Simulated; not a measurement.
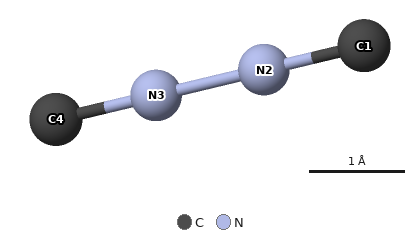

Fig. 1: The starting structure (ball-and-stick view, seen at a tilt; atoms are numbered from 1 in the order of the input).

# Geometry relaxation, with input and output: C2N2

- system: C2N2 (bisisocyanide)
- method: HF/6-31G*, RHF

The geometry comes from this level: PBE0-D4/def2-TZVP. Figures and captions count atoms from 1; the log counts them from 0 in places.

What the program printed
```
The last accepted step is kept in runs//last_step.txt (removed where the run ends without a failure and the disk answers)
Functional definition: HF
  name "HF"
  exchange = exact_x
  correlation = 0
634 factors; integrals over basis functions are off by at most 1.9e-4 eV
mean field evaluation 1: about -5018.9755 eV, gradient 1.7e1 eV
mean field evaluation 2: about -5018.9761 eV, gradient 1.7e1 eV
mean field evaluation 4: about -5020.0418 eV, gradient 4.4e0 eV
mean field evaluation 8: about -5020.0912 eV, gradient 2.6e-2 eV
mean field -5020.09121603 eV, -184.4849494489 hartree, gradient 1.1e-5 eV, S^2 0.000000; 0 other end points of the search recorded, 0 dependent functions left out
the calculation of the forces begins
reference -5020.09121603 eV, -184.4849494489 hartree; 13, 13 occupied and 47, 47 virtual orbitals, 634 factors
relax step   1: F+E_penalty+E_count = -5020.09121603 eV  Δ(F+E_penalty+E_count) = +0.000e0 eV  max|allowed force component| = 2.489e0 eV/Å  Δτ_max = 0.0000 Å  (26 SCF iters, accepted)
these checks for a lower state are left out or cut short: starts, cluster_reference, orbital_swaps, neighbouring_geometries, increment
634 factors; integrals over basis functions are off by at most 1.6e-4 eV
mean field evaluation 16: about -5020.1295 eV, gradient 2.5e-5 eV
mean field -5020.12951230 eV, -184.4863568112 hartree, gradient 2.5e-5 eV, S^2 0.000000; 0 other end points of the search recorded, 0 dependent functions left out
the calculation of the forces begins
reference -5020.12951230 eV, -184.4863568112 hartree; 13, 13 occupied and 47, 47 virtual orbitals, 634 factors
relax step   2: F+E_penalty+E_count = -5020.12951230 eV  Δ(F+E_penalty+E_count) = -3.830e-2 eV  max|allowed force component| = 1.231e-1 eV/Å  Δτ_max = 0.0143 Å  (24 SCF iters, accepted)
these checks for a lower state are left out or cut short: starts, cluster_reference, orbital_swaps, neighbouring_geometries, increment
634 factors; integrals over basis functions are off by at most 1.6e-4 eV
mean field -5020.12985453 eV, -184.4863693877 hartree, gradient 2.3e-5 eV, S^2 0.000000; 0 other end points of the search recorded, 0 dependent functions left out
the calculation of the forces begins
reference -5020.12985453 eV, -184.4863693877 hartree; 13, 13 occupied and 47, 47 virtual orbitals, 634 factors
relax step   3: F+E_penalty+E_count = -5020.12985453 eV  Δ(F+E_penalty+E_count) = -3.422e-4 eV  max|allowed force component| = 1.591e-2 eV/Å  Δτ_max = 0.0021 Å  (25 SCF iters, accepted)
these checks for a lower state are left out or cut short: starts, cluster_reference, orbital_swaps, neighbouring_geometries, increment
634 factors; integrals over basis functions are off by at most 1.6e-4 eV
mean field -5020.12985638 eV, -184.4863694558 hartree, gradient 8.1e-6 eV, S^2 0.000000; 0 other end points of the search recorded, 0 dependent functions left out
the calculation of the forces begins
reference -5020.12985638 eV, -184.4863694558 hartree; 13, 13 occupied and 47, 47 virtual orbitals, 634 factors
relax step   4: F+E_penalty+E_count = -5020.12985638 eV  Δ(F+E_penalty+E_count) = -1.854e-6 eV  max|allowed force component| = 1.959e-4 eV/Å  Δτ_max = 0.0001 Å  (18 SCF iters, accepted)
634 factors; integrals over basis functions are off by at most 1.6e-4 eV
mean field evaluation 32: about -5018.9938 eV, gradient 1.8e1 eV
```

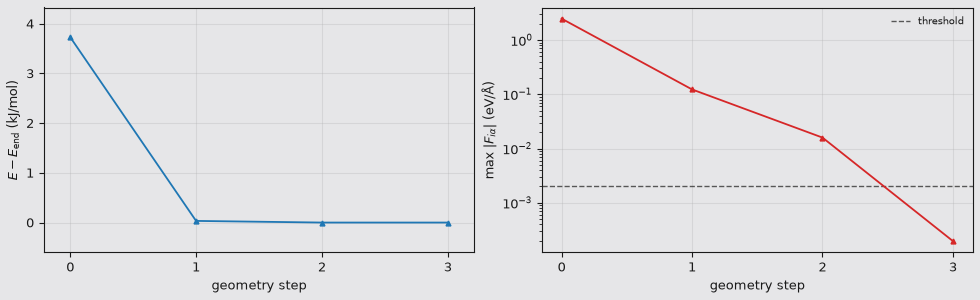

Fig. 2: Progress of the relaxation, step by step (the first geometry is step 0 here and step 1 in the log). The energy falls by 3.73 kJ/mol in 3 geometry steps. Largest force component: 2.5 eV/Å at the start, 0.0002 eV/Å at the end. The largest moves after the best rigid fit, 0.012 Å, are those of C1 and C4. By element the largest moves are C 0.012 Å, N 0.005 Å. Among the contacts that change: C1–N2 1.175 → 1.158 Å, N2–N3 1.265 → 1.275 Å. (Atoms are counted from 1 in the order of the input.)

```
mean field -5020.12985638 eV, -184.4863694558 hartree, gradient 8.1e-6 eV, S^2 0.000000; 1 other end points of the search recorded, 0 dependent functions left out
the calculation of the forces begins
reference -5020.12985638 eV, -184.4863694558 hartree; 13, 13 occupied and 47, 47 virtual orbitals, 634 factors
Total energy: -5020.12985638 eV, -184.4863694558 hartree
Atom 0 at    -0.607943     1.668861     0.263576 Å, force    -0.000020     0.000139     0.000029 eV/Å
Atom 1 at    -0.215890     0.592692     0.093613 Å, force     0.000036    -0.000196    -0.000029 eV/Å
Atom 2 at     0.215914    -0.592694    -0.093606 Å, force    -0.000086     0.000182     0.000001 eV/Å
Atom 3 at     0.607918    -1.668869    -0.263593 Å, force     0.000070    -0.000125    -0.000002 eV/Å
Dipole moment:     0.000003     0.000001     0.000002 e Å
```

Trajectory as extended XYZ (Å, eV, eV/Å), 4 frames, from step=1 to step=4
```
4
Properties=species:S:1:pos:R:3:forces:R:3 step=1 energy=-5020.09122
C    -0.6120    1.6801    0.2653    0.6838  -1.8768  -0.2964
N    -0.2142    0.5880    0.0929   -0.9068   2.4892   0.3931
N     0.2142   -0.5880   -0.0929    0.9067  -2.4892  -0.3932
C     0.6120   -1.6801   -0.2654   -0.6836   1.8769   0.2965
4
Properties=species:S:1:pos:R:3:forces:R:3 step=2 energy=-5020.12951
C    -0.6072    1.6668    0.2632   -0.0448   0.1231   0.0194
N    -0.2155    0.5916    0.0934   -0.0140   0.0382   0.0060
N     0.2155   -0.5916   -0.0934    0.0139  -0.0382  -0.0061
C     0.6072   -1.6668   -0.2633    0.0448  -0.1230  -0.0194
4
Properties=species:S:1:pos:R:3:forces:R:3 step=3 energy=-5020.12986
C    -0.6079    1.6688    0.2636    0.0004  -0.0010  -0.0002
N    -0.2158    0.5926    0.0936   -0.0058   0.0159   0.0025
N     0.2159   -0.5926   -0.0936    0.0058  -0.0159  -0.0025
C     0.6079   -1.6688   -0.2636   -0.0004   0.0010   0.0002
4
Properties=species:S:1:pos:R:3:forces:R:3 step=4 energy=-5020.12986
C    -0.6079    1.6689    0.2636    0.0000   0.0001   0.0000
N    -0.2159    0.5927    0.0936    0.0000  -0.0002   0.0000
N     0.2159   -0.5927   -0.0936   -0.0001   0.0002   0.0000
C     0.6079   -1.6689   -0.2636    0.0001  -0.0001   0.0000
```

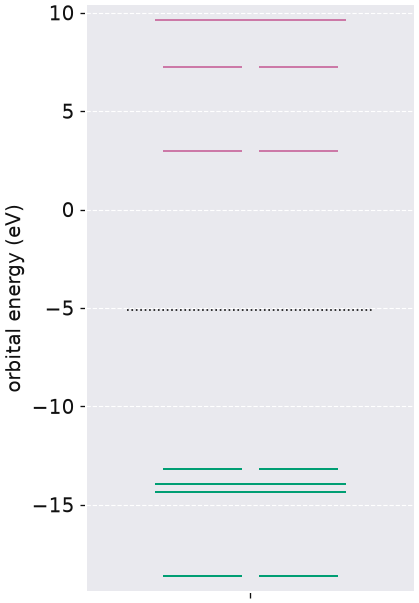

Fig. 3: Orbital energies near the frontier; the dotted line parts filled from empty levels, and levels within 0.02 eV of each other stand side by side. Highest filled −13.16 eV, lowest empty 2.98 eV, 16.14 eV apart.

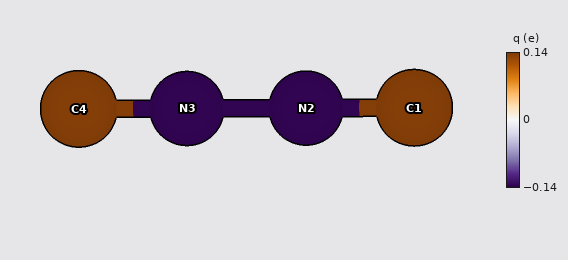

Fig. 4: Mulliken charges, as the colour of each atom (ball-and-stick view, seen on its broad side; atoms are numbered from 1 in the order of the input). By element: C +0.14 and N −0.14 e.

The run was set up as follows.

The input
```yaml
basis:
  gaussian: {orbitals: "6-31G*"}
crystal:
  periodic: [false, false, false]
  atoms:
    - symbol: C
      position_ang: [-0.612040, 1.680100, 0.265350]
    - symbol: N
      position_ang: [-0.214170, 0.587980, 0.092870]
    - symbol: N
      position_ang: [0.214200, -0.587980, -0.092860]
    - symbol: C
      position_ang: [0.612010, -1.680110, -0.265370]
total_charge: 0
hamiltonian: {xc: hf}
relax: {f_tol: 0.002}
output: {orbitals: {seedname: orbitals}}
```

Launch command:
```bash
dft run in.yaml --threads 1 --pin off --max-ram 3480MiB --events-out events.jsonl --progress --plain --runs-dir runs
```

Summary

- outcome: converged
- total energy: −184.486369 hartree
- basis functions: 60
- largest force: 0.000 eV/Å
- SCF solution under orbital rotations: stable
- HOMO: −13.16 eV
- LUMO: 2.98 eV
- dipole moment: 0.00 D
- hardware: 1 thread of Arm Neoverse V1, 24 GiB of memory available, shared host
- wall time: 2.6 s
- peak memory: 0.094 GiB
